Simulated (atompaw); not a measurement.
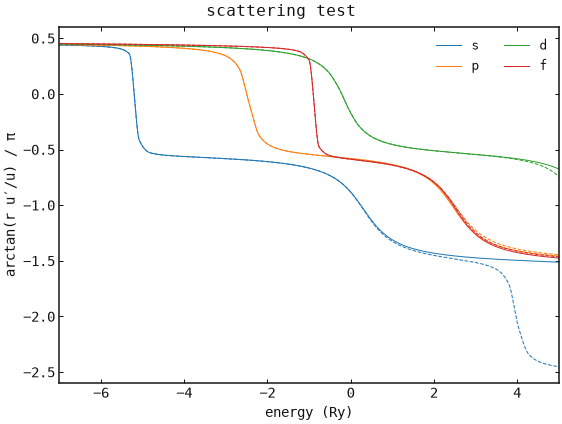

Unwrapped phase arctan(r u′/u) in units of π against energy, all-electron (solid) and pseudo (dashed); the pseudo phase is matched to the all-electron one at the reference energy. Here u = r R(r). A near-vertical step is a level narrower than the spacing of the points behind the curves.

Input of atompaw 4.2.0.5:

```
No 102
LDA-PW scalarrelativistic loggrid 2001 logderivrange -7 5 301
7 7 6 5 0 0
7 1 0
6 2 1
5 3 13
0 0 0
c
c
c
c
c
v
v
c
c
c
c
v
v
c
c
c
v
c
v
3
2.40 2.35 2.30 1.90
n
n
y
0.35
n
y
0.85
n
custom rrkj gramschmidtortho sinc
4 1 troulliermartins
2.10
2.40
2.40
2.40
2.40
2.40
2.40
1.10
```

Run as:
```bash
atompaw < No.input > No.log
```

Functional and relativity: LDA (PW92), scalar-relativistic.

**What does the plot say about ghosts?**

Going away from the reference energies, the phases part by more than π/2 in: s at about 4.0 Ry (above its reference energy, pseudo phase lower). Such a step is either a state that only one of the two atoms has or an ordinary level shifted in energy. The separate test gives: no ghost state below the valence levels in the s, p, d, f channels.

**Give the range of good agreement (0.05 rad in phase) for each channel.**

s: up to about 1.4 Ry; p: up to about 2.1 Ry; d: up to about 4.4 Ry; f: up to about 2.5 Ry.

The atompaw run behind this needed 11 s on one thread (processor not recorded).
